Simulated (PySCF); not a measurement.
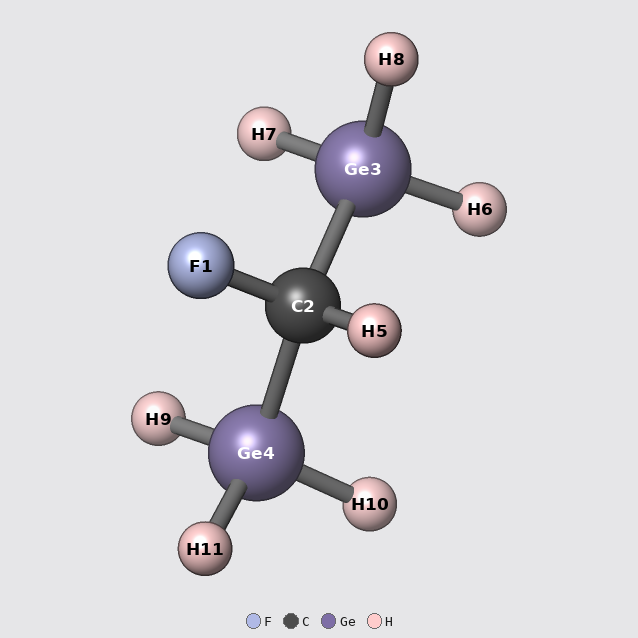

The geometry was computed by an optimisation with PBE0-D3(BJ)/def2-SVP. No frequency run is at hand to confirm it as a minimum. Level of theory: delta-SCF UKS B3LYP, pcX-2 on the ionised atom, pcseg-1 elsewhere, spin-free X2C (PySCF 2.14.0).

Give the core-electron binding energies (to vacuum) of F1 1s, C2 1s.

| atom | level | binding energy (eV) |
| --- | --- | --- |
| F1 | 1s | 691.8 |
| C2 | 1s | 292.1 |

Cost: the PySCF run behind this (11 atoms in its input) took 17 s on one thread of Arm Neoverse V1, with a peak memory of 0.62 GiB. The host was shared with other jobs, which can slow a run.
